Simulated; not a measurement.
**C$_{2}$H$_{5}$FOSi (SMILES FCC1O[SiH2]1): density, localisation and related maps**

Input

```
crystal:
  periodic: [false, false, false]
  atoms:
    - { symbol: F, position_ang: [-0.6288, 1.6463, 1.1066] }
    - { symbol: C, position_ang: [-0.057, 0.4869, 1.2376] }
    - { symbol: C, position_ang: [-0.5216, -0.3864, 0.1197] }
    - { symbol: O, position_ang: [0.5297, -1.3441, -0.3139] }
    - { symbol: Si, position_ang: [0.2939, -0.2236, -1.525] }
    - { symbol: H, position_ang: [-0.3555, 0.0878, 2.2023] }
    - { symbol: H, position_ang: [1.0534, 0.6724, 1.2713] }
    - { symbol: H, position_ang: [-1.4977, -0.6278, 0.1649] }
    - { symbol: H, position_ang: [-0.3252, -0.8533, -2.6428] }
    - { symbol: H, position_ang: [1.5919, 0.4907, -1.6178] }
basis:
  gaussian:
    orbitals: cc-pVDZ
correlation:
  method: mp2
output:
  orbitals: {}
```

The fields and orbitals are those of the mean-field reference, not of the correlated method.

Level of theory: MP2, Gaussian basis.

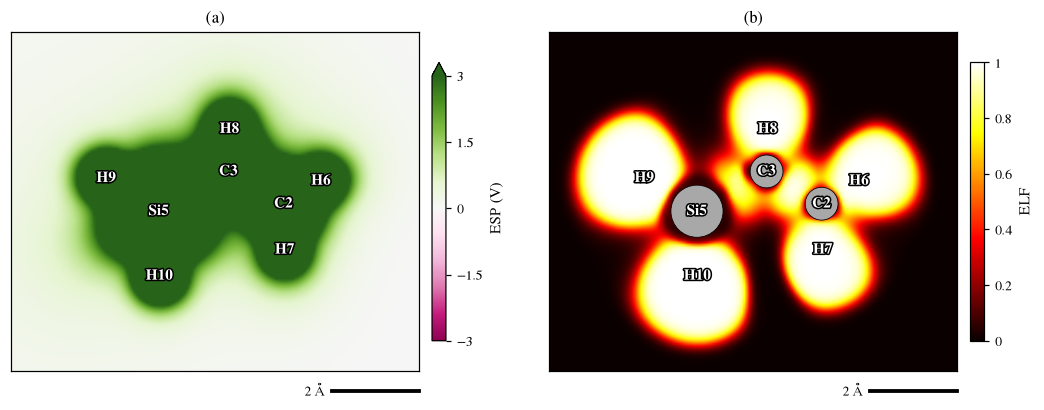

Figure 1. (a) electrostatic potential; (b) ELF on the plane of atoms H9, Si5 and H10. Grey discs cover the atomic cores in the ELF map.

Question: Describe what can be read from this map.

Answer:
- Atoms in the plane: C, Si and H.
- C–C (1.49 Å): the ELF peaks at about 1 between the atoms (a shared electron pair).
- C–Si (1.84 Å): the ELF peaks at about 0.85 between the atoms; a covalent bond.
- C–H (1.01 Å): the ELF climbs to about 1 towards the hydrogen, as it does in any bond to H; an ordinary covalent bond to hydrogen.
- Si–H (1.42 Å): the ELF climbs to about 1 towards the hydrogen.
- The potential has no marked negative region in this plane.

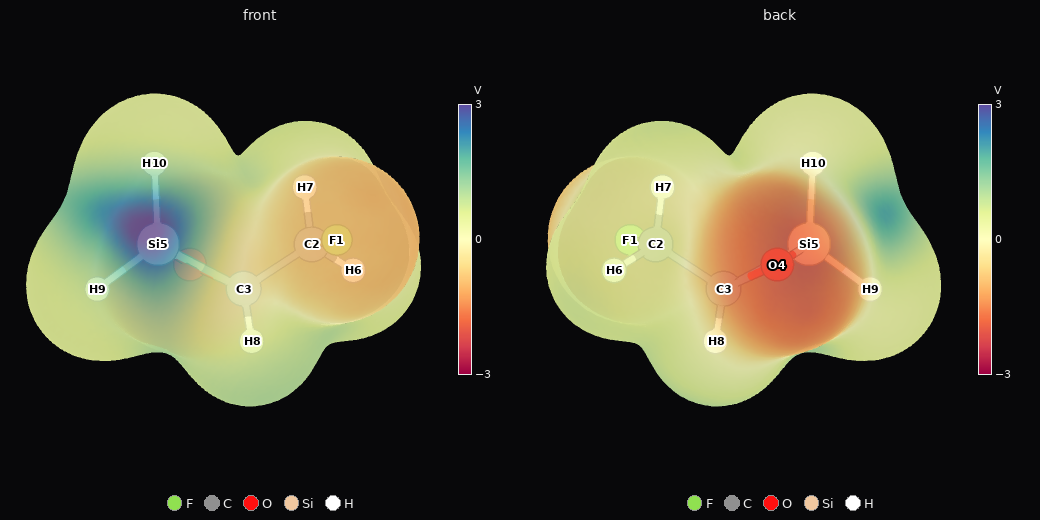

Figure 2. The molecular electrostatic potential painted on the density surface at 0.002 e/bohr³, seen from the front and from behind; red is negative and blue positive.

Question: Where is the surface potential most negative and most positive?

Answer: The most negative region (about −2.0 V, or −46 kcal/mol for a unit charge) lies over O4, the most positive (about +2.9 V, or +67 kcal/mol for a unit charge) over Si5. O4 is a likely acceptor of a hydrogen bond.

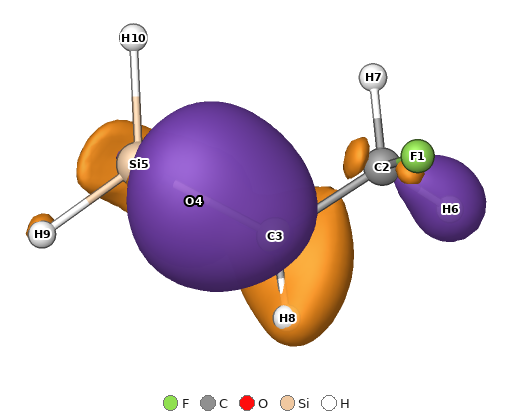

Figure 3. The HOMO at ±0.15 Å⁻³ᐟ² (orange and purple are the two phases), seen across its widest extent.

Question: What is the character of this orbital?

Answer: It lies mainly on C3 (about 30 %), Si5 (about 30 %) and O4 (about 20 %). Its energy is −10.21 eV.

Time and hardware: the run behind this (10 atoms in its input) took 1.5 s on one thread of Arm Neoverse V1. The host was shared with other jobs. The program was a development build.
